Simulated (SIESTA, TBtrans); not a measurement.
# two Na(110) faces with their outer planes 2.6 Å apart: electron transport, first of a series, part 2 of 4

Aim: the trend of the conductance over a series that starts from two Na(110) faces with their outer planes 2.6 Å apart. The current runs along the third cell vector; the first and last atoms are layers of the leads.

SIESTA 5.4.2 and TBtrans 5.4.2; PBE, numerical atomic orbitals (SZP), PseudoDojo norm-conserving files converted to PSML; Green functions with half-infinite leads (the session's first sound run).

So far. Step 2 (The electrode): SIESTA lists orbital radii in bohr. The longest on the lead's atoms, 8.81 bohr, is 4.66 Å, so two such orbitals overlap up to 9.32 Å; the nearest atoms of layers two apart are 15.00 Å apart. The projectors of the pseudopotentials let the Hamiltonian reach a little farther than the overlap. Step 3 (Self-consistent junction, 0 V, case gap 2.6 Å): This run is periodic; the leads' self-energies come in only at the next step.

## (4) T(E) at 0 V, case gap 2.6 Å

This step: PBE, numerical atomic orbitals (SZP), PseudoDojo norm-conserving files converted to PSML; Hamiltonian of the periodic cell between leads' self-energies (TBtrans 5.4.2).

With the Hamiltonian fixed, the transmission follows on an energy grid along the real axis; no further self-consistency is needed.

TBT.fdf reads:

```
TS.Voltage 0 eV
TBT.HS DEV.TSHS
%block TBT.k
  12 0 0 0.0
  0 14 0 0.0
  0 0 1 0.0
%endblock TBT.k
%block TBT.Contour.line
  from -1.02 eV to 1.02 eV
  delta 0.04 eV
  method mid-rule
%endblock TBT.Contour.line
TBT.T.Bulk true
TBT.DOS.Gf true
TBT.T.Eig 0
TBT.Elecs.Eta 0.0001 eV
%include DEV.fdf
```

Launch:

```bash
$ OMP_NUM_THREADS=1 mpirun -n 2 tbtrans TBT.fdf > s0.tbt0.out
```

The program printed:

```text
[set-up: chosen lines alone; mixer, timer, moment and ruler lines and repeats of a warning are left out throughout]
                           *  WELCOME TO TBtrans  *
reinit: Reading from file TBT.fdf
reinit: System Label: DEV
tbt: Number of transport k-points = 86
tbt: Electronic temperature (reference)             =  300.0000 K
tbt: No applied bias
tbt:           >> Electrodes <<
tbt: >> Left
tbt:   Chemical shift                               =    0.000000 eV
tbt:   Electronic temperature                       =  300.000000 K
tbt:   Electrode self-energy imaginary Eta          =  0.1000E-03 eV
tbt: >> Right
tbt:   Chemical shift                               =    0.000000 eV
tbt:   Electronic temperature                       =  300.000000 K
tbt:   Electrode self-energy imaginary Eta          =  0.1000E-03 eV
ts:              >> TBtrans contour <<
 Left principal cell is perfect!
 Right principal cell is perfect!
Region (4): [A]-device
  [ 5 -- 8 ]
  [ 1 -- 4 ]
  [ 5 -- 7 ]
  [ 9 -- 12 ]
  [ 6 -- 8 ]
Region (2): [TRI] device region
tbt: [memory] sum of electrode and sparse: 887.000 kB
tbt: Estimated file size of DEV.TBT.nc: 1.663 MB
[...]
Currents (ensure entire Fermi function window):
Left -> Right, V [V] / I [A]:  0.00000     V /  0.00000     A
Left -> Right, V [V] / P [W]:  0.00000     V /  0.00000     W
```

Wall time 12 s (2 MPI ranks of Arm Neoverse V1, shared host); peak memory 0.17 GiB.

This step gave:

```yaml
transmission_at_the_fermi_level: 0.8283
open_channels_of_the_lead: 0.8625
conductance: 0.8251 G₀
conductance_per_area: 5.13e14 S/m²
thermopower: -2.981 μV/K
```

One spin. Table of transmission by energy, zero at the Fermi level:

```csv
energy (eV),transmission
-1.000,0.558
-0.800,0.613
-0.600,0.657
-0.400,0.710
-0.200,0.775
0.000,0.828
0.200,0.871
0.400,0.913
0.600,0.982
0.720,1.02
0.800,1.01
1.000,0.870
```

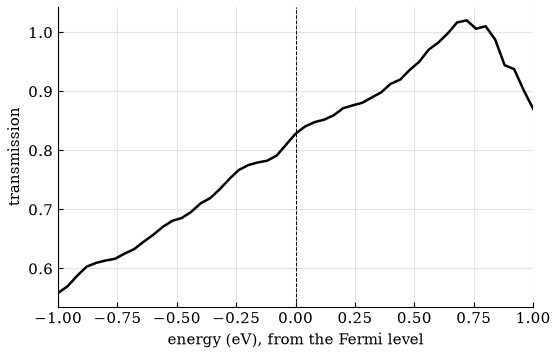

Transmission, plotted against energy.

At the mean Fermi level; k in fractions of b1, b2. Transmission by k, the first 40 of 86 rows:

```csv
k1,k2,weight,t
-0.4167,3.05e-17,0.0119,0.9775
-0.3333,1.45e-17,0.0119,0.9935
-0.25,5.60e-18,0.0119,0.9985
-0.1667,7.25e-18,0.0119,0.9999
-0.08333,3.63e-18,0.0119,0.9997
0,0,0.005952,0.9993
0.5,-1.12e-17,0.005952,1.348
-0.4167,0.07143,0.0119,0.939
-0.3333,0.07143,0.0119,0.9855
-0.25,0.07143,0.0119,0.9958
-0.1667,0.07143,0.0119,0.9992
-0.08333,0.07143,0.0119,1
0,0.07143,0.0119,0.9997
0.08333,0.07143,0.0119,0.9997
0.1667,0.07143,0.0119,1
0.25,0.07143,0.0119,0.9994
0.3333,0.07143,0.0119,0.9966
0.4167,0.07143,0.0119,0.9879
0.5,0.07143,0.0119,0.955
-0.4167,0.1429,0.0119,2.41e-5
-0.3333,0.1429,0.0119,0.9609
-0.25,0.1429,0.0119,0.9882
-0.1667,0.1429,0.0119,0.9964
-0.08333,0.1429,0.0119,0.9992
0,0.1429,0.0119,0.9999
0.08333,0.1429,0.0119,1
0.1667,0.1429,0.0119,1
0.25,0.1429,0.0119,0.9995
0.3333,0.1429,0.0119,0.9977
0.4167,0.1429,0.0119,0.9919
0.5,0.1429,0.0119,0.9735
-0.4167,0.2143,0.0119,0.9001
-0.3333,0.2143,0.0119,1.38e-9
-0.25,0.2143,0.0119,0.9644
-0.1667,0.2143,0.0119,0.9882
-0.08333,0.2143,0.0119,0.9958
0,0.2143,0.0119,0.9985
0.08333,0.2143,0.0119,0.9994
0.1667,0.2143,0.0119,0.9996
0.25,0.2143,0.0119,0.9991
```

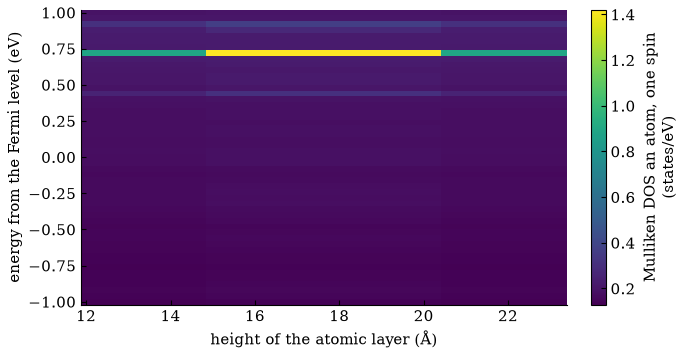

Mulliken DOS an atom, one spin over height of the atomic layer and energy from the Fermi level.

One spin. The open channels of the lead by energy, zero at the Fermi level:

```csv
energy (eV),open channels of the lead
-1.000,0.589
-0.920,0.636
-0.800,0.637
-0.720,0.648
-0.600,0.684
-0.520,0.708
-0.400,0.744
-0.320,0.779
-0.200,0.803
-0.120,0.803
0.000,0.863
0.120,0.875
0.200,0.898
0.320,0.922
0.400,0.946
0.480,0.981
0.600,1.02
0.720,1.06
0.800,1.05
0.880,0.970
1.000,0.910
```

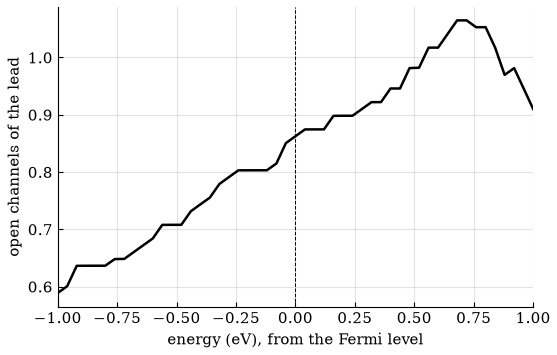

Open channels of the lead against energy.

One spin; device region. The density of states, device by energy, zero at the Fermi level; read off at these points:

```csv
energy (eV),"density of states, device (states/eV)"
-1.000,0.532
-0.880,0.576
-0.760,0.543
-0.640,0.570
-0.520,0.598
-0.400,0.625
-0.280,0.670
-0.160,0.652
-0.040,0.702
0.000,0.714
0.040,0.719
0.160,0.712
0.280,0.714
0.400,0.750
0.440,1.12
0.520,0.848
0.640,0.872
0.720,4.64
0.760,0.881
0.880,1.01
0.920,1.34
1.000,0.771
```

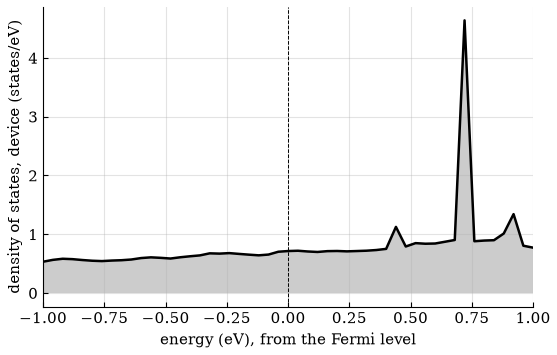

Density of states, device against energy.

The conductance is 0.825 G0. By hand: With G0 = 2e²/h = 77.48 µS, G = 0.825 × 77.48 µS = 63.9 µS, a resistance of 15.6 kΩ a cell. Mott's formula S = −(π²k²T/3e) d ln T/dE has the factor 7.33 µV/K × eV at 300 K; T(−0.05 eV) = 0.8051 and T(+0.05 eV) = 0.8423 give a slope of 0.452 per eV and S ≈ -3.31 µV/K, against -2.98 from the full integral. Per area that is a resistance of 0.00195 Ω µm², or 0.0770 fΩ m² once the contact resistance of the lead's 0.8590 channels (thermal mean) is taken off.

## (5) Self-consistent junction, 0 V, case gap 3.1 Å

This step: PBE, numerical atomic orbitals (SZP), PseudoDojo norm-conserving files converted to PSML; periodic run of the junction (SIESTA 5.4.2).

Changed here: gap 3.1 Å.

DEV.fdf reads:

```
SystemLabel DEV
NumberOfAtoms 12
NumberOfSpecies 1
%block ChemicalSpeciesLabel
  1 11 Na
%endblock ChemicalSpeciesLabel
LatticeConstant 1.0 Ang
%block LatticeVectors
  4.200000 0.000000 0.000000
  2.100000 2.969848 0.000000
  0.000000 0.000000 35.768333
%endblock LatticeVectors
AtomicCoordinatesFormat Ang
%block AtomicCoordinatesAndAtomicSpecies
  0.000000 0.000000 1.484924 1
  2.100000 0.000000 4.454773 1
  0.000000 0.000000 7.424621 1
  2.100000 0.000000 10.394470 1
  0.000000 0.000000 13.364318 1
  2.100000 0.000000 16.334167 1
  0.000000 0.000000 19.434167 1
  2.100000 0.000000 22.404015 1
  0.000000 0.000000 25.373864 1
  2.100000 0.000000 28.343712 1
  0.000000 0.000000 31.313561 1
  2.100000 0.000000 34.283409 1
%endblock AtomicCoordinatesAndAtomicSpecies
XC.Functional GGA
XC.Authors PBE
PAO.BasisSize SZP
PAO.EnergyShift 0.01 Ry
PAO.SplitNorm 0.15
Mesh.Cutoff 300 Ry
ElectronicTemperature 300 K
Spin non-polarized
MaxSCFIterations 200
SCF.MustConverge true
SCF.DM.Tolerance 0.0001
SCF.H.Tolerance 0.001 eV
SCF.Mixer.Method Pulay
SCF.Mixer.Weight 0.05
SCF.Mixer.History 10
WriteMullikenPop 1
%block kgrid.MonkhorstPack
  6 0 0 0.0
  0 8 0 0.0
  0 0 2 0.0
%endblock kgrid.MonkhorstPack
%block TS.Elecs
  Left
  Right
%endblock TS.Elecs
%block TS.Elec.Left
  HS ELEC.TSHS
  DM-init bulk
  chemical-potential Left
  semi-inf-direction -A3
  electrode-position 1
  bulk true
  Eta 0.0001 eV
  Out-of-core true
  tbt.Out-of-core false
%endblock TS.Elec.Left
%block TS.Elec.Right
  HS ELEC.TSHS
  DM-init bulk
  chemical-potential Right
  semi-inf-direction +A3
  electrode-position end -1
  bulk true
  Eta 0.0001 eV
  Out-of-core true
  tbt.Out-of-core false
%endblock TS.Elec.Right
%block TS.ChemPots
  Left
  Right
%endblock TS.ChemPots
%block TS.ChemPot.Left
  mu V/2
  contour.eq
    begin
      C-Left
      T-Left
    end
%endblock TS.ChemPot.Left
%block TS.Contour.C-Left
  part circle
  from -80.0 eV + V/2 to -10 kT + V/2
  points 40
  method g-legendre
%endblock TS.Contour.C-Left
%block TS.Contour.T-Left
  part tail
  from prev to inf
  points 10
  method g-fermi
%endblock TS.Contour.T-Left
%block TS.ChemPot.Right
  mu -V/2
  contour.eq
    begin
      C-Right
      T-Right
    end
%endblock TS.ChemPot.Right
%block TS.Contour.C-Right
  part circle
  from -80.0 eV - V/2 to -10 kT - V/2
  points 40
  method g-legendre
%endblock TS.Contour.C-Right
%block TS.Contour.T-Right
  part tail
  from prev to inf
  points 10
  method g-fermi
%endblock TS.Contour.T-Right
TS.Elecs.Neglect.Principal true
TS.Contours.Eq.Pole 2.5 eV
%block TS.Contours.nEq
  neq
%endblock TS.Contours.nEq
%block TS.Contour.nEq.neq
  part line
  from -|V|/2 - 5 kT to |V|/2 + 5 kT
  delta 0.02 eV
  method mid-rule
%endblock TS.Contour.nEq.neq
Diag.ParallelOverK true
SaveElectrostaticPotential true
DM.UseSaveDM true
SolutionMethod diagon
TS.HS.Save true
```

Launch:

```bash
$ OMP_NUM_THREADS=1 mpirun -n 2 siesta DEV.fdf > s1.scf0.out
```

The program printed:

```text
[...]
initatomlists: Number of atoms, orbitals, and projectors:     12    96    96
siesta: k-grid: Number of k-points = 58
Attempting to read DM from file... Failed...
InitMesh: MESH = 40 x 36 x 400 = 576000
[...]
iscf     Eharris(eV)        E_KS(eV)     FreeEng(eV)     dDmax    Ef(eV) dHmax(eV)
[...]
scf:   12   -14918.815162   -14918.815089   -14918.828552  0.001062 -3.235699  0.000867
   scf:   13   -14918.815079   -14918.815084   -14918.828548  0.000228 -3.235380  0.011160
   scf:   14   -14918.815093   -14918.815089   -14918.828552  0.000247 -3.235734  0.000080
   scf:   15   -14918.815089   -14918.815089   -14918.828552  0.000001 -3.235732  0.000015
[...]
SCF Convergence by DM+H criterion
max |DM_out - DM_in|         :     0.0000013816
max |H_out - H_in|      (eV) :     0.0000148878
SCF cycle converged after 15 iterations
siesta:         Total =  -14918.815089
siesta:         Fermi =      -3.235732
Job completed
```

Elapsed: 21 s, on 2 MPI ranks; peak memory 0.53 GiB.

The potential energy less E_F, planar mean oscillates, so the rows of the table below give means over windows of 2.95 Å about each position, cut where the curve ends. Its maxima inside the range that stand out by 2 % of the span (Å: eV): 3.0: 1.71, 6.0: 1.70, 8.9: 1.70, 11.9: 1.70, 14.9: 1.69, 17.9: 1.90, 20.9: 1.71, 23.9: 1.70, 26.8: 1.70, 29.9: 1.70, 32.8: 1.71. Its minima: 1.5: -5.35, 4.4: -5.22, 7.4: -5.38, 10.4: -5.37, 13.3: -5.34, 16.4: -5.38, 19.5: -5.30, 22.4: -5.34, 25.4: -5.37, 28.3: -5.16, 31.3: -5.38, 34.2: -5.35.

Electrostatic, planar mean. The potential energy less E_F, planar mean by z; means over each step:

```csv
z (Å),"potential energy less E_F, planar mean (eV)"
1.48,-0.754
4.43,-0.753
7.38,-0.754
10.33,-0.757
13.28,-0.758
16.23,-0.749
19.18,-0.724
22.13,-0.757
25.08,-0.754
28.03,-0.753
30.98,-0.752
33.93,-0.751
```

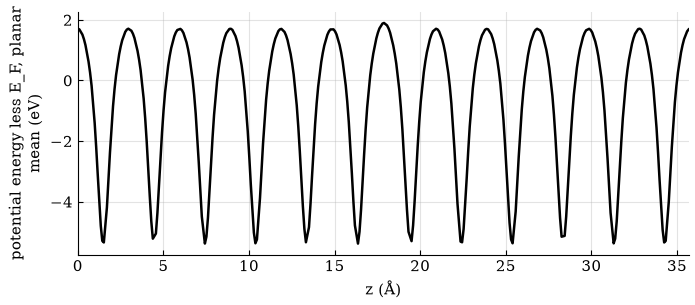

Potential energy less E_F, planar mean, plotted against z.

Counted from each run's Fermi level, the end layer's on-site energies lie 0.0012 eV from those of the bulk electrode, a small step on average.

## (6) T(E) at 0 V, case gap 3.1 Å

This step: PBE, numerical atomic orbitals (SZP), PseudoDojo norm-conserving files converted to PSML; Hamiltonian of the periodic cell between leads' self-energies (TBtrans 5.4.2).

TBT.fdf is that of step 4.

Launch:

```bash
$ OMP_NUM_THREADS=1 mpirun -n 2 tbtrans TBT.fdf > s1.tbt0.out
```

The program printed:

```text
[set-up: chosen lines alone; mixer, timer, moment and ruler lines and repeats of a warning are left out throughout]
                           *  WELCOME TO TBtrans  *
reinit: Reading from file TBT.fdf
reinit: System Label: DEV
tbt: Number of transport k-points = 86
tbt: Electronic temperature (reference)             =  300.0000 K
tbt: No applied bias
tbt:           >> Electrodes <<
tbt: >> Left
tbt:   Chemical shift                               =    0.000000 eV
tbt:   Electronic temperature                       =  300.000000 K
[...]
tbt:   Chemical shift                               =    0.000000 eV
tbt:   Electronic temperature                       =  300.000000 K
tbt:   Electrode self-energy imaginary Eta          =  0.1000E-03 eV
ts:              >> TBtrans contour <<
 Left principal cell is perfect!
 Right principal cell is perfect!
Region (4): [A]-device
  [ 5 -- 8 ]
  [ 1 -- 4 ]
  [ 5 -- 7 ]
  [ 9 -- 12 ]
  [ 6 -- 8 ]
Region (2): [TRI] device region
tbt: [memory] sum of electrode and sparse: 873.250 kB
tbt: Estimated file size of DEV.TBT.nc: 1.663 MB
[...]
Currents (ensure entire Fermi function window):
Left -> Right, V [V] / I [A]:  0.00000     V /  0.00000     A
Left -> Right, V [V] / P [W]:  0.00000     V /  0.00000     W
```

Run time: 12 s. Hardware: 2 MPI ranks; peak memory 0.18 GiB.

One spin. The transmission by energy, zero at the Fermi level:

```csv
energy (eV),transmission
-1.000,0.584
-0.920,0.626
-0.800,0.633
-0.720,0.644
-0.600,0.679
-0.520,0.703
-0.400,0.737
-0.320,0.768
-0.200,0.798
-0.120,0.800
0.000,0.857
0.120,0.871
0.200,0.894
0.320,0.913
0.400,0.940
0.480,0.972
0.600,1.01
0.720,1.06
0.800,1.05
0.880,0.965
1.000,0.903
```

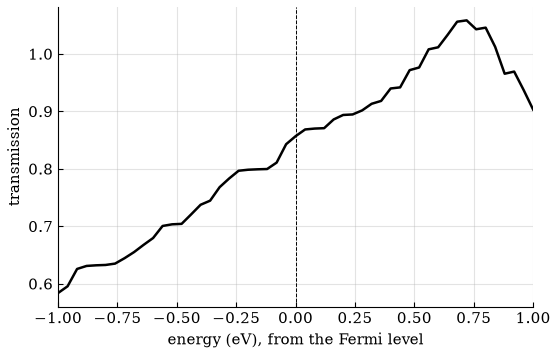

Transmission against energy.

The conductance is 0.853 G0, 3.4 % over that of the case gap 2.6 Å. Per area that is a resistance of 0.00189 Ω µm².

## (7) The junction at zero bias, case gap 3.6 Å

This step: PBE, numerical atomic orbitals (SZP), PseudoDojo norm-conserving files converted to PSML; periodic run of the junction (SIESTA 5.4.2).

Changed here: gap 3.6 Å.

Changes to DEV.fdf since step 5:

```diff
@@ -10,3 +10,3 @@
   2.100000 2.969848 0.000000
-  0.000000 0.000000 35.768333
+  0.000000 0.000000 36.268333
 %endblock LatticeVectors
@@ -20,8 +20,8 @@
   2.100000 0.000000 16.334167 1
-  0.000000 0.000000 19.434167 1
-  2.100000 0.000000 22.404015 1
-  0.000000 0.000000 25.373864 1
-  2.100000 0.000000 28.343712 1
-  0.000000 0.000000 31.313561 1
-  2.100000 0.000000 34.283409 1
+  0.000000 0.000000 19.934167 1
+  2.100000 0.000000 22.904015 1
+  0.000000 0.000000 25.873864 1
+  2.100000 0.000000 28.843712 1
+  0.000000 0.000000 31.813561 1
+  2.100000 0.000000 34.783409 1
 %endblock AtomicCoordinatesAndAtomicSpecies
```

Launch:

```bash
$ OMP_NUM_THREADS=1 mpirun -n 2 siesta DEV.fdf > s2.scf0.out
```

The program printed:

```text
[...]
initatomlists: Number of atoms, orbitals, and projectors:     12    96    96
siesta: k-grid: Number of k-points = 58
Attempting to read DM from file... Failed...
InitMesh: MESH = 40 x 36 x 400 = 576000
[...]
iscf     Eharris(eV)        E_KS(eV)     FreeEng(eV)     dDmax    Ef(eV) dHmax(eV)
[...]
scf:   12   -14918.744836   -14918.745319   -14918.760332  0.000434 -3.225832  0.079420
   scf:   13   -14918.745560   -14918.745539   -14918.760551  0.000452 -3.225550  0.004277
   scf:   14   -14918.745537   -14918.745540   -14918.760547  0.000059 -3.225684  0.015796
   scf:   15   -14918.745533   -14918.745538   -14918.760551  0.000044 -3.225726  0.000254
[...]
SCF Convergence by DM+H criterion
max |DM_out - DM_in|         :     0.0000439622
max |H_out - H_in|      (eV) :     0.0002535429
SCF cycle converged after 15 iterations
siesta:         Total =  -14918.745538
siesta:         Fermi =      -3.225726
Job completed
```

Elapsed: 21 s, on 2 MPI ranks; peak memory 0.53 GiB.

The potential energy less E_F, planar mean oscillates, so the rows of the table below give means over windows of 2.99 Å about each position, cut where the curve ends. Its maxima inside the range that stand out by 2 % of the span (Å: eV): 3.0: 1.71, 5.9: 1.70, 9.0: 1.70, 11.9: 1.69, 14.9: 1.72, 18.1: 2.45, 21.4: 1.72, 24.3: 1.66, 27.4: 1.71, 30.3: 1.70, 33.3: 1.71. Its minima: 1.5: -5.34, 4.4: -5.38, 7.3: -5.18, 10.4: -5.37, 13.3: -5.36, 16.3: -5.49, 19.9: -5.49, 22.8: -5.31, 25.9: -5.29, 28.8: -5.37, 31.8: -5.38, 34.8: -5.34.

Electrostatic, planar mean. Potential energy less E_F, planar mean against z; means over each step:

```csv
z (Å),"potential energy less E_F, planar mean (eV)"
1.50,-0.715
4.49,-0.719
7.48,-0.714
10.46,-0.732
13.46,-0.731
16.45,-0.685
19.44,-0.558
22.43,-0.731
25.42,-0.737
28.41,-0.721
31.40,-0.723
34.38,-0.717
```

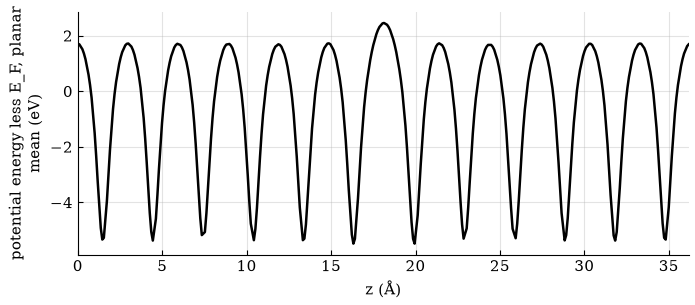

Potential energy less E_F, planar mean against z.

Counted from each run's Fermi level, the end layer's on-site energies lie 8.0e-4 eV from those of the bulk electrode, a small step on average.

## (8) Transmission at zero bias, case gap 3.6 Å

This step: PBE, numerical atomic orbitals (SZP), PseudoDojo norm-conserving files converted to PSML; Hamiltonian of the periodic cell between leads' self-energies (TBtrans 5.4.2).

TBT.fdf is that of step 6.

Launch:

```bash
$ OMP_NUM_THREADS=1 mpirun -n 2 tbtrans TBT.fdf > s2.tbt0.out
```

The program printed:

```text
[set-up: chosen lines alone; mixer, timer, moment and ruler lines and repeats of a warning are left out throughout]
                           *  WELCOME TO TBtrans  *
reinit: Reading from file TBT.fdf
reinit: System Label: DEV
tbt: Number of transport k-points = 86
tbt: Electronic temperature (reference)             =  300.0000 K
tbt: No applied bias
tbt:           >> Electrodes <<
tbt: >> Left
tbt:   Chemical shift                               =    0.000000 eV
tbt:   Electronic temperature                       =  300.000000 K
[...]
tbt:   Chemical shift                               =    0.000000 eV
tbt:   Electronic temperature                       =  300.000000 K
tbt:   Electrode self-energy imaginary Eta          =  0.1000E-03 eV
ts:              >> TBtrans contour <<
 Left principal cell is perfect!
 Right principal cell is perfect!
Region (4): [A]-device
  [ 5 -- 8 ]
  [ 1 -- 4 ]
  [ 5 -- 6 ]
  [ 9 -- 12 ]
  [ 7 -- 8 ]
Region (3): [TRI] device region
tbt: [memory] sum of electrode and sparse: 851.375 kB
tbt: Estimated file size of DEV.TBT.nc: 1.663 MB
[...]
Currents (ensure entire Fermi function window):
Left -> Right, V [V] / I [A]:  0.00000     V /  0.00000     A
Left -> Right, V [V] / P [W]:  0.00000     V /  0.00000     W
```

It took 12 s on 2 MPI ranks; peak memory 0.18 GiB.

One spin. Table of transmission by energy, zero at the Fermi level:

```csv
energy (eV),transmission
-1.000,0.487
-0.800,0.542
-0.600,0.587
-0.400,0.638
-0.200,0.697
0.000,0.749
0.200,0.799
0.400,0.842
0.600,0.901
0.720,0.934
0.800,0.921
1.000,0.807
```

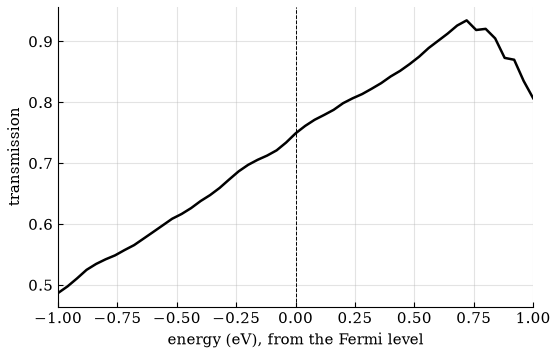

Transmission, plotted against energy.

The conductance is 0.748 G0, 9.4 % under that of the case gap 2.6 Å. By hand: Mott's formula S = −(π²k²T/3e) d ln T/dE has the factor 7.33 µV/K × eV at 300 K; T(−0.05 eV) = 0.7306 and T(+0.05 eV) = 0.7636 give a slope of 0.442 per eV and S ≈ -3.24 µV/K, against -3.00 from the full integral. Per area that is a resistance of 0.00215 Ω µm², or 0.279 fΩ m² once the contact resistance of the lead's 0.8590 channels (thermal mean) is taken off.

(Part 2 of 4 ends here.)

[Logs are printed without paths, hosts, clocks, repeated set-up lines and the standing remarks that a program may print on its own settings, such as how far it seeks lower states.]

[Hosts, paths, dates, database ids (printed as entryN), source tags and the programs' standing remarks are cut or masked in the printed files.]

[The hand estimate by Mott's formula is printed only where it lies within 25 % of the full integral.]
